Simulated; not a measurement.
# Localised basis functions on generalised stacking fault on (110) of a KCl-RbCl solid solution (80 atoms), part 2 of 2

Aim: test how closely localised support functions follow the reference on generalised stacking fault on (110) of a KCl-RbCl solid solution (80 atoms), and at what cost. A setting counts as converged where the r.m.s. difference of forces stays under 1 % of the r.m.s. force.

Kohn-Sham DFT, PBE, PAW (set soft_2), plane waves.

The cell: 13 Rb, 40 Cl and 27 K. The host structure and its lattice constant were typed by rule, without a check against the phase diagram.

So far. Step 3 (Support functions low): Forces differ from the reference by 0.21 meV/Å r.m.s., 0.10 % of their size, well within a tolerance of 1 %; the energy by -0.21 meV/atom. It took 1.9 min and 15 cycles; the reference's time can't be set against it, since the two runs asked for unlike analyses. Step 4 (Support functions medium): Forces differ from the reference by 0.21 meV/Å r.m.s., 0.10 % of their size, well within a tolerance of 1 %; the energy by -0.21 meV/atom.

### Step 5. Support functions medium, spacing 0.444 Å (grid laid 0.435 Å)

Level of this step: Kohn-Sham DFT, PBE, PAW (set soft_2), localised support functions (medium).

The grid spacing sets how fine a wave the support functions can hold. The typed value is an upper bound: the grid laid has 18×24×60 points, 0.435 Å apart at most.

input.yaml reads:

```yaml
crystal:
  lattice:
    - [7.3394, 0.0, 0.0]
    - [0.0, 10.37948, 0.0]
    - [1.22326, 0.0, 26.0487]
  atoms:
    [... the 80 atom lines of step 2 ...]
kpoints:
  mp_grid: { grid: [2, 1, 1] }
hamiltonian:
  xc: pbe
scf:
  occupations: { method: gaussian, width: 0.05 }
  eigensolver: { kind: { support_functions: { accuracy: medium, spacing: 0.444 } } }
  mixing: { beta: 0.2 }
  max_iter: 150
output:
  forces: true
  eigenvalues: true
```

On the command line:

```console
dft run input.yaml --threads 4 --pin off --max-ram 8192MiB --backend cpu --events-out ev --progress --plain --runs-dir out
```

Numbers of over 12 decimals in the logs are rounded to 6 here.

Log:

```text
[...]
Crystal: 80 atoms, lattice volume = 1984.368 Å³
Basis set: ecut = 420 eV, 38785 PW (Γ), exchange–correlation on 100×144×360 points (8 copies of the dense FFT grid, shifted against one another)
Bands: 384, of which v1, the nominal top of the filled ones, is band 320 counted from 1 (319 counted from 0)
Symmetry: 1 space group operations
k-points: 2
[...]
SCF iter   1: F=—  HF=-127311.518766 eV  |F-HF|=—  |Δ(HF+E_count)|=         —  Δρ=4.38e-2  dr2=4.66e1  ethr=1.00e-1
[...]
SCF iter  16: F=-127335.706713 eV  HF=-127335.706713 eV  |F-HF|=1.17e-7  |Δ(HF+E_count)|=   1.58e-6  Δρ=8.20e-6  dr2=1.20e-6  ethr=5.14e-10
SCF 1 converged in 16 iterations: F = -127335.721444 eV  dr2 = 1.20e-6
[...]
SCF converged after 16 iterations
[...]
Free energy (F): -127335.721444 eV
[...]
Internal energy: -127335.721444 eV  (E = F + TS)
E sigma→0 (E₀):  -127335.721444 eV
Fermi energy:    6.400793 eV
[...]
--- Forces (eV/Å), atoms counted from 1 ---
  atom   1  Rb     0.22346428    -0.08937396    -2.96405276
  atom   2  Cl    -0.21526297    -0.15743804     0.31645190
  atom   3  K      0.11592560     0.05116954    -0.63560303
  atom   4  Cl     0.04432633    -0.13492857     0.82933643
  atom   5  K      0.15392488     0.08389980    -0.68325918
  atom   6  Cl    -0.10995253     0.16638922     0.44865390
  atom   7  K      0.12704701     0.05070817    -0.67100304
  atom   8  Cl     0.02764226     0.12740544     0.45224383
  atom   9  K     -0.24623251    -0.04041271     0.87710966
  atom  10  Cl    -0.27561139     0.15763871     0.08766656
  atom  11  Rb    -2.67336307     0.02278966     1.30914017
  atom  12  Cl     0.13485316     0.13991517     0.07353849
  atom  13  K      0.02017079     0.09687036     0.12238870
  atom  14  Cl    -0.29258245     0.12136500    -0.18088693
[...]
atom  79  Rb     1.77511254    -0.02955097    -0.60740959
  atom  80  Cl     0.07155674    -0.14591176    -0.59102428
  max |Σ_I F_I| component: 7.93e0 eV/Å
--- Band table (eV) ---
[...]
```

The job ended after 64 s (4 threads of Arm Neoverse V2, shared host; peak memory 2 GiB).

The program notes that the forces don't sum to zero within tolerance and the grid leaves an egg-box force.

Forces differ from the reference by 423 meV/Å r.m.s., 207 % of their size, far over a tolerance of 1 %; the energy by -189 meV/atom and the gap by -0.025 eV. The setting is coarser than the default on purpose.

### Step 6. Support functions medium, spacing 0.37 Å (grid laid 0.362 Å)

The grid spacing sets how fine a wave the support functions can hold. The typed value is an upper bound: the grid laid has 24×30×72 points, 0.362 Å apart at most.

input.yaml, the sections that differ from step 5:

```yaml
scf:
  occupations: { method: gaussian, width: 0.05 }
  eigensolver: { kind: { support_functions: { accuracy: medium, spacing: 0.37 } } }
  mixing: { beta: 0.2 }
  max_iter: 150
# crystal, kpoints, hamiltonian, output: as in step 5
```

Log:

```text
[...]
Crystal: 80 atoms, lattice volume = 1984.368 Å³
Basis set: ecut = 420 eV, 38785 PW (Γ), exchange–correlation on 100×144×360 points (8 copies of the dense FFT grid, shifted against one another)
Bands: 384, of which v1, the nominal top of the filled ones, is band 320 counted from 1 (319 counted from 0)
Symmetry: 1 space group operations
k-points: 2
[...]
SCF iter   1: F=—  HF=-127323.201973 eV  |F-HF|=—  |Δ(HF+E_count)|=         —  Δρ=3.98e-2  dr2=4.71e1  ethr=1.00e-1
[...]
SCF iter  15: F=-127322.062337 eV  HF=-127322.062336 eV  |F-HF|=1.18e-6  |Δ(HF+E_count)|=   5.98e-4  Δρ=9.25e-6  dr2=1.54e-6  ethr=5.25e-10
SCF 1 converged in 15 iterations: F = -127322.074404 eV  dr2 = 1.54e-6
[...]
SCF converged after 15 iterations
[...]
Free energy (F): -127322.074404 eV
[...]
Internal energy: -127322.074404 eV  (E = F + TS)
E sigma→0 (E₀):  -127322.074404 eV
Fermi energy:    6.426389 eV
[...]
--- Forces (eV/Å), atoms counted from 1 ---
  atom   1  Rb     0.27312939    -0.01488099    -1.02833746
  atom   2  Cl    -0.30852406    -0.16754261     0.41039074
  atom   3  K      0.10093961    -0.00968725    -0.70960000
  atom   4  Cl    -0.10248033    -0.11858291     0.89524515
  atom   5  K      0.15533646     0.00877445    -0.71072662
  atom   6  Cl    -0.21956113     0.19466063     0.53824770
  atom   7  K      0.12772347     0.01393953    -0.66774409
  atom   8  Cl    -0.09732761     0.14004753     0.54163593
  atom   9  K     -0.16236142    -0.02321539     0.78697784
  atom  10  Cl    -0.20820253     0.17466090     0.18913964
  atom  11  Rb    -0.27153175     0.01254596     1.06592466
  atom  12  Cl     0.17939411     0.15256455     0.19414759
  atom  13  K     -0.00489137     0.03106580     0.07018847
  atom  14  Cl    -0.20578240     0.09897752    -0.07295503
[...]
atom  79  Rb    -0.01657974     0.01471883    -0.06503809
  atom  80  Cl     0.11141039    -0.17914474    -0.43992521
  max |Σ_I F_I| component: 4.66e-1 eV/Å
--- Band table (eV) ---
[...]
```

The job ended after 69 s (4 threads; peak memory 2.2 GiB).

Forces differ from the reference by 41 meV/Å r.m.s., 20 % of their size, far over a tolerance of 1 %; the energy by -18 meV/atom. The setting is coarser than the default on purpose.

### Step 7. All settings compared

Differences are against the plane-wave reference (Kohn-Sham DFT, PBE, PAW (set soft_2), plane waves), whose r.m.s. force component is 0.204 eV/Å. Energies are set beside the reference only for runs with its functional, potentials and electron count. Times are for 4 threads of Arm Neoverse V2, shared host. The reference's time includes the DOS, ELF, the stress and grids, which some other runs skip.

| run | Δ force, r.m.s. (meV/Å) | share of r.m.s. force (%) | Δ energy (meV/atom) | Δ gap (eV) | cycles | time | host memory (GiB) |
| --- | --- | --- | --- | --- | --- | --- | --- |
| reference | - | - | - | - | 7 | 75 s | 6.6 |
| support functions low | 0.208 | 0.102 | -0.213 | 1.0e-4 | 15 | 1.9 min | 3.1 |
| support functions medium | 0.209 | 0.102 | -0.213 | 0 | 16 | 2 min | 3.1 |
| support functions medium, spacing 0.444 Å (grid laid 0.435 Å) | 423 | 207 | -189 | -0.0253 | 16 | 64 s | 2.0 |
| support functions medium, spacing 0.37 Å (grid laid 0.362 Å) | 40.6 | 19.8 | -18.2 | 0.0014 | 15 | 69 s | 2.2 |

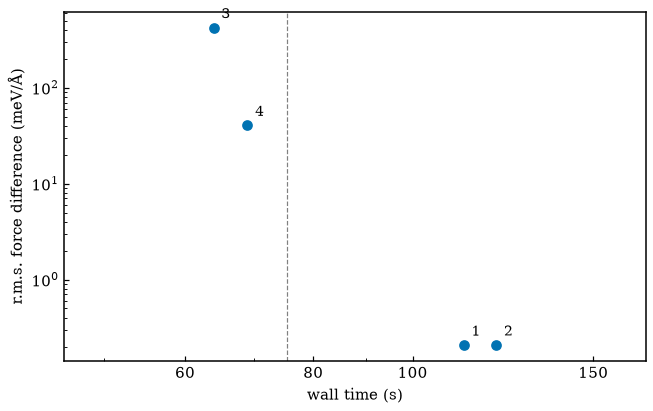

Force difference from the reference against wall time; the dashed line marks the reference's time. Points: 1 support functions low; 2 support functions medium; 3 support functions medium, spacing 0.444 Å (grid laid 0.435 Å); 4 support functions medium, spacing 0.37 Å (grid laid 0.362 Å).

### Step 8. What the reference run shows

With the settings judged, the reference run is read for its physics.

Neighbours are counted within 3.62 Å (Cl-K), 3.62 Å (Cl-Rb).

Length of the force by element and coordination:

| element | coordination | atoms | mean length of the force (eV/Å) | spread | least | most |
| --- | --- | --- | --- | --- | --- | --- |
| Cl | all | 40 | 0.316 | 0.205 | 0.123 | 1.16 |
| Cl | 7 | 8 | 0.646 | 0.236 | 0.399 | 1.16 |
| Cl | 8 | 32 | 0.234 | 0.0671 | 0.123 | 0.356 |
| K | all | 27 | 0.177 | 0.248 | 0.0072 | 0.724 |
| K | 7 | 6 | 0.636 | 0.0548 | 0.546 | 0.724 |
| K | 8 | 21 | 0.0456 | 0.0207 | 0.0072 | 0.0888 |
| Rb | all | 13 | 0.190 | 0.326 | 0.0238 | 1.02 |
| Rb | 7 | 2 | 0.951 | 0.0731 | 0.878 | 1.02 |
| Rb | 8 | 11 | 0.0511 | 0.0176 | 0.0238 | 0.0768 |

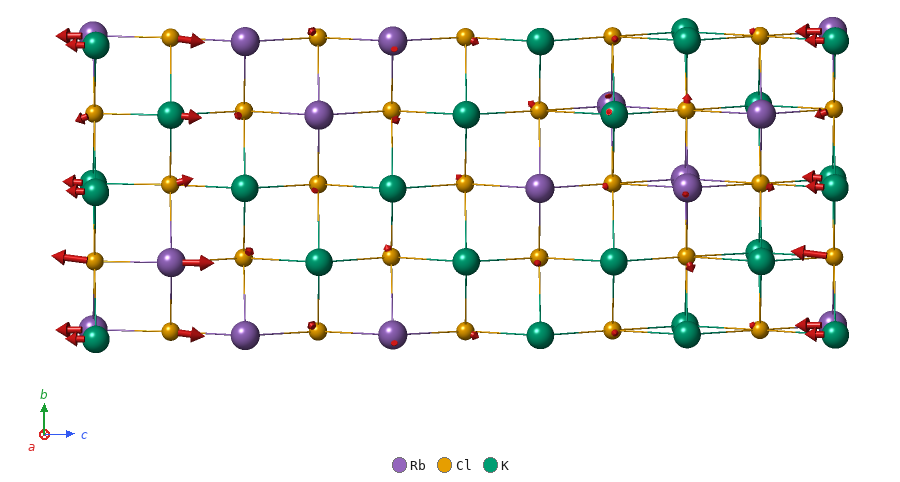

Forces as arrows; the longest in the cell is 1.16 eV/Å. Drawn is a slice 4 Å thick, seen along the normal of the bc plane.

Intrinsic-atomic-orbital charges by element and coordination:

| element | coordination | atoms | mean charge (e) | spread | least | most |
| --- | --- | --- | --- | --- | --- | --- |
| Cl | all | 40 | -0.774 | 0.0017 | -0.778 | -0.771 |
| Cl | 7 | 8 | -0.773 | 0.002 | -0.777 | -0.771 |
| Cl | 8 | 32 | -0.774 | 0.0015 | -0.778 | -0.771 |
| K | all | 27 | 0.763 | 0.0052 | 0.752 | 0.771 |
| K | 7 | 6 | 0.766 | 0.0043 | 0.759 | 0.771 |
| K | 8 | 21 | 0.762 | 0.005 | 0.752 | 0.769 |
| Rb | all | 13 | 0.798 | 0.0045 | 0.789 | 0.804 |
| Rb | 7 | 2 | 0.803 | 0.0015 | 0.801 | 0.804 |
| Rb | 8 | 11 | 0.797 | 0.0042 | 0.789 | 0.803 |

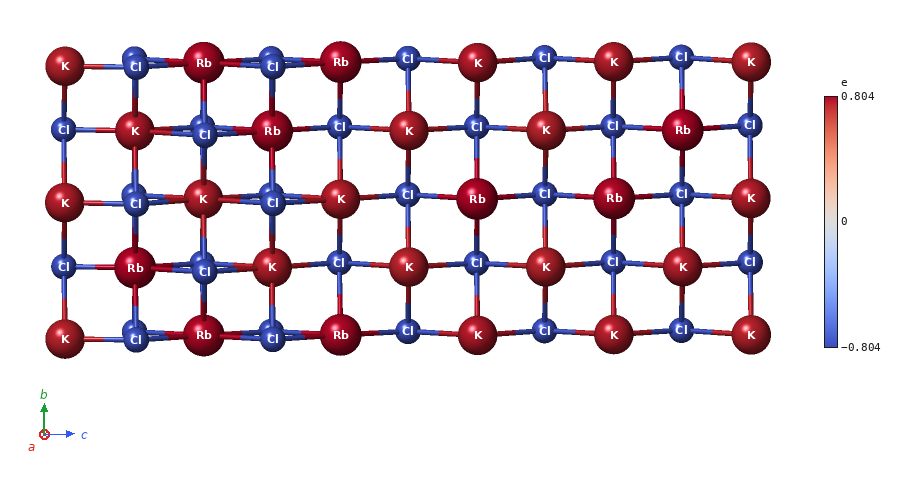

Atoms coloured by intrinsic-atomic-orbital charge. Drawn is a slice 4 Å thick, seen along the normal of the bc plane.

Density of states as counts of states in windows of 1 eV (from the Fermi level), total and the larger projections:

| from (eV) | to (eV) | total | Cl p | K s |
| --- | --- | --- | --- | --- |
| -10 | -5 | 0.0 | 0.0 | 0.0 |
| -5 | -4 | 66.6 | 61.5 | 2.3 |
| -4 | -3 | 137.0 | 131.4 | 1.1 |
| -3 | -2 | 36.4 | 35.9 | 0.0 |
| -2 | 2 | 0.0 | 0.0 | 0.0 |
| 2 | 3 | 1.0 | 0.0 | 0.5 |
| 3 | 4 | 13.3 | 0.1 | 3.6 |
| 4 | 5 | 58.0 | 1.4 | 11.6 |

The curve was stored every 0.10 eV, coarse against its broadening of 0.08 eV, so these counts are rough.

Between -26 and -10 eV lie 320 more states.

The stored curve holds about 560 of the 640 electrons; the rest, give or take the few that broadening carries across the Fermi level, lie in deeper levels below its range.

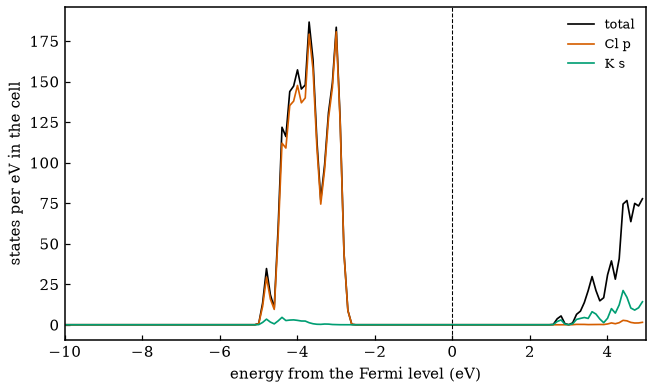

Total and projected density of states, with the broadening of the input.

The levels nearest the highest filled one (over half full), pooled over k-points and spins:

| level less the highest filled one (eV) | occupation |
| --- | --- |
| -0.103 | 2 |
| -0.0812 | 2 |
| -0.0445 | 2 |
| -0.0434 | 2 |
| -0.0184 | 2 |
| 0 | 2 |
| 5.54 | 0 |
| 5.99 | 0 |
| 6.12 | 0 |
| 6.19 | 0 |
| 6.26 | 0 |
| 6.31 | 0 |

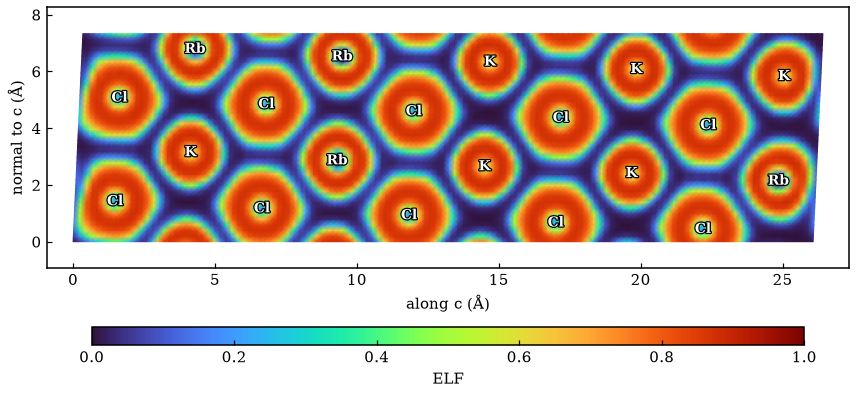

ELF in the ca plane at fractional y = 0.000, with atoms of Rb and Cl and K within 0.2 Å of it. It is the smooth field of the valence electrons, not physical close to the nuclei. The map starts off the cell's origin, so that atoms lie inside it.

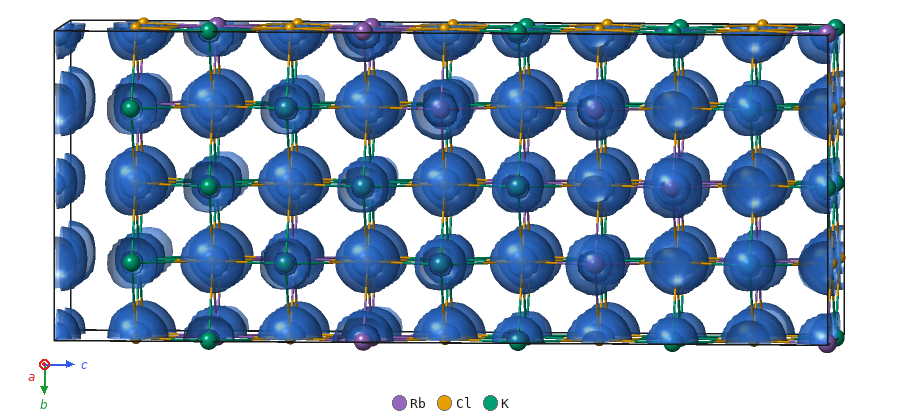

Surface of ELF = 0.81.

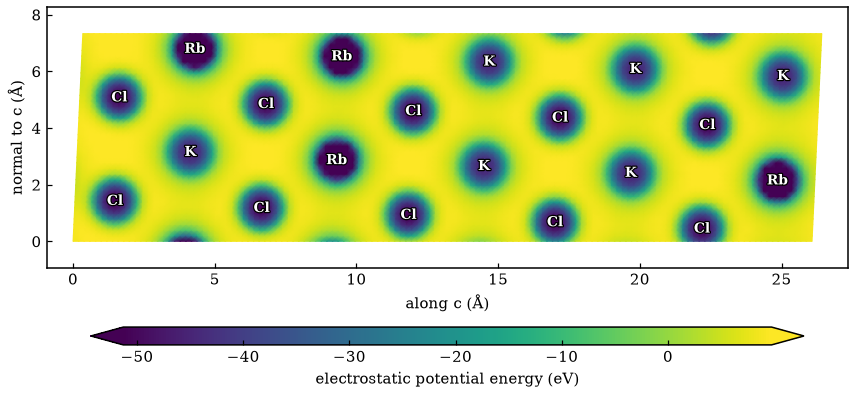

Electrostatic potential energy in the ca plane at fractional y = 0.000, with atoms of Rb and Cl and K within 0.2 Å of it. With pseudopotentials it is smooth inside the atoms' cores, unlike the true potential. The map starts off the cell's origin, so that atoms lie inside it.

Forces differ by site in this geometry: Cl atoms with 7 neighbours bear 0.65 eV/Å on average, against 0.23 eV/Å for those with 8. Mean intrinsic-atomic-orbital charges: Cl -0.77, K +0.76, Rb +0.80 e.

### Step 9. Structure statistics

These statistics describe the geometry on which the runs were made.

Density 3.00 g/cm³, 24.80 Å³ an atom.

Pair distribution functions g(r), in bins of 0.2 Å:

| r (Å) | total | Cl-Cl | Cl-K | Cl-Rb | K-K | K-Rb | Rb-Rb |
| --- | --- | --- | --- | --- | --- | --- | --- |
| 2.70 | 0.26 | 0.00 | 0.57 | 0.39 | 0.00 | 0.00 | 0.00 |
| 2.90 | 0.00 | 0.00 | 0.00 | 0.00 | 0.00 | 0.00 | 0.00 |
| 3.10 | 6.75 | 0.00 | 13.30 | 14.00 | 0.00 | 0.00 | 0.00 |
| 3.30 | 0.67 | 0.00 | 1.48 | 1.02 | 0.00 | 0.00 | 0.00 |
| 3.50 | 0.00 | 0.00 | 0.00 | 0.00 | 0.00 | 0.00 | 0.00 |
| 3.70 | 4.10 | 8.19 | 0.00 | 0.00 | 7.90 | 8.66 | 7.60 |
| 3.90 | 0.25 | 0.51 | 0.00 | 0.00 | 0.56 | 0.58 | 0.00 |
| 4.10 | 0.12 | 0.00 | 0.26 | 0.18 | 0.00 | 0.00 | 0.00 |
| 4.30 | 0.00 | 0.00 | 0.00 | 0.00 | 0.00 | 0.00 | 0.00 |
| 4.50 | 0.20 | 0.39 | 0.00 | 0.00 | 0.55 | 0.22 | 0.47 |
| 4.70 | 0.00 | 0.00 | 0.00 | 0.00 | 0.00 | 0.00 | 0.00 |
| 4.90 | 0.00 | 0.00 | 0.00 | 0.00 | 0.00 | 0.00 | 0.00 |
| 5.10 | 3.06 | 5.95 | 0.17 | 0.12 | 5.75 | 6.15 | 6.65 |
| 5.30 | 0.97 | 1.99 | 0.00 | 0.00 | 1.91 | 2.06 | 1.37 |
| 5.50 | 0.13 | 0.27 | 0.00 | 0.00 | 0.29 | 0.31 | 0.00 |
| 5.70 | 0.00 | 0.00 | 0.00 | 0.00 | 0.00 | 0.00 | 0.00 |
| 5.90 | 0.46 | 0.23 | 0.75 | 0.52 | 0.32 | 0.13 | 0.28 |
| 6.10 | 5.75 | 0.21 | 11.12 | 11.65 | 0.28 | 0.12 | 0.24 |
| 6.30 | 1.76 | 3.52 | 0.00 | 0.00 | 2.90 | 4.67 | 1.39 |
| 6.50 | 0.04 | 0.00 | 0.08 | 0.07 | 0.00 | 0.00 | 0.00 |
| 6.70 | 0.23 | 0.00 | 0.52 | 0.34 | 0.00 | 0.00 | 0.00 |
| 6.90 | 0.00 | 0.00 | 0.00 | 0.00 | 0.00 | 0.00 | 0.00 |
| 7.10 | 0.10 | 0.19 | 0.00 | 0.00 | 0.21 | 0.22 | 0.00 |
| 7.30 | 1.27 | 2.02 | 0.58 | 0.40 | 2.38 | 1.21 | 3.83 |
| 7.50 | 0.14 | 0.28 | 0.00 | 0.00 | 0.38 | 0.16 | 0.33 |
| 7.70 | 0.06 | 0.13 | 0.00 | 0.00 | 0.11 | 0.15 | 0.00 |
| 7.90 | 1.94 | 0.13 | 3.73 | 3.77 | 0.18 | 0.15 | 0.00 |

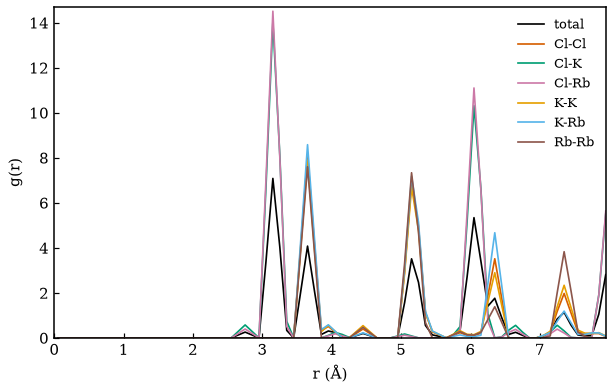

Pair distribution functions, lightly smoothed.

Bonds by pair of elements; cutoffs follow the first minimum of g(r), held within bounds set by covalent radii, and pairs that aren't listed don't count as bonded:

| pair A-B | cutoff (Å) | bonds | mean length (Å) | spread (Å) | shortest (Å) | B about A | A about B |
| --- | --- | --- | --- | --- | --- | --- | --- |
| Cl-K | 3.62 | 210 | 3.17 | 0.071 | 2.75 | 5.25 | 7.78 |
| Cl-Rb | 3.62 | 102 | 3.17 | 0.059 | 2.75 | 2.55 | 7.85 |

How many atoms have how many bonded neighbours:

| element | mean | 7 | 8 |
| --- | --- | --- | --- |
| Cl | 7.8 | 8 | 32 |
| K | 7.78 | 6 | 21 |
| Rb | 7.85 | 2 | 11 |

For some of the pairs, g(r) has its first main peak near 3.67 Å (Cl-Cl), 3.18 Å (Cl-K), 3.18 Å (Cl-Rb), 3.67 Å (K-K), 3.67 Å (K-Rb) and 3.68 Å (Rb-Rb). By these cutoffs 80 % of Cl atoms have 8, 78 % of K atoms have 8 and 85 % of Rb atoms have 8 bonded neighbours.

A closer look about K17, which has 7 bonded neighbours where the commonest count for K is 8: 8 atoms, nearest first, numbered in the order of the input, with positions taken from that point.

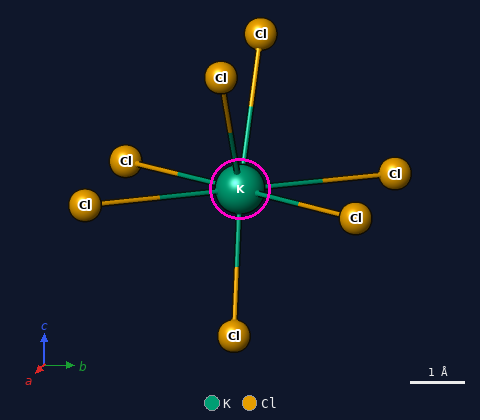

The atoms of the table, within 3.2 Å (arrows a, b, c point along x, y, z); some may hide others; the central atom is ringed.

| atom | x | y | z | distance (Å) | bonds | intrinsic-atomic-orbital charge (e) | Fx | Fy | Fz (eV/Å) |
| --- | --- | --- | --- | --- | --- | --- | --- | --- | --- |
| K17 | 0.00 | 0.00 | 0.00 | 0.00 | 7 | 0.77 | -0.09 | 0.01 | 0.54 |
| Cl78 | 0.61 | 0.01 | -2.71 | 2.78 | 7 | -0.77 | 0.16 | -0.14 | -0.34 |
| Cl8 | -1.80 | -2.59 | -0.01 | 3.15 | 7 | -0.77 | -0.09 | 0.15 | 0.51 |
| Cl20 | -1.82 | 0.01 | 2.59 | 3.16 | 8 | -0.77 | 0.13 | -0.12 | -0.13 |
| Cl4 | -1.81 | 2.60 | 0.01 | 3.17 | 7 | -0.78 | -0.09 | -0.11 | 0.85 |
| Cl18 | 1.84 | 0.02 | 2.59 | 3.18 | 8 | -0.77 | -0.14 | -0.13 | -0.17 |
| Cl6 | 1.86 | -2.59 | -0.01 | 3.19 | 7 | -0.77 | -0.22 | 0.21 | 0.51 |
| Cl2 | 1.84 | 2.62 | -0.01 | 3.20 | 7 | -0.77 | -0.31 | -0.17 | 0.38 |

The column of bonds counts only the pairs Cl-K within 3.62 Å, Cl-Rb within 3.62 Å; other neighbours, such as metal atoms beside each other in a compound, aren't counted, and periodic images can show an atom twice.

### Step 10. Outcome

| Quantity | Value |
| --- | --- |
| free energy per atom | -1591.5078 eV/atom |
| density | 3 g/cm³ |
| pressure | 5.313 GPa |
| r.m.s. force component | 0.2044 eV/Å |
| gap (highest filled to lowest empty level) | 5.538 eV |
| wall time of the 5 DFT runs | 7.4 min |

In words: Against plane waves at 420 eV, the forces differ by 0.21 meV/Å (0.10 %) with support functions medium. At 80 atoms the fastest of the runs at a preset level, support functions low, takes roughly 1.5 times the time of plane waves (whose run also made extra analyses, so the like-for-like ratio is larger), in 15 SCF cycles against 7. Differences between support functions and plane waves include what basis error the plane-wave run still has.

Between filled and empty levels lie 5.54 eV on the run's k-points; the mesh holds the band edges only if they fold onto it, so the gap at this level can be narrower or closed, while semilocal functionals tend to narrow gaps against experiment. Forces differ by site in this geometry: Cl atoms with 7 neighbours bear 0.65 eV/Å on average, against 0.23 eV/Å for those with 8. With the cutoffs above, 80 % of Cl atoms have 8, 78 % of K atoms have 8 and 85 % of Rb atoms have 8 bonded neighbours.

What to keep in mind: The geometry was built by rule, was displaced at random and isn't relaxed at this level: its force components are 0.20 eV/Å r.m.s. The pressure of 5.3 GPa says that the cell would expand at this level of theory.

[Logs are printed without paths, hosts, clocks, repeated set-up lines and the standing remarks that a program may print on its own settings, such as how far it seeks lower states.]

[Hosts, paths, dates, database ids (printed as entryN), source tags and the programs' standing remarks are cut or masked in the printed files.]
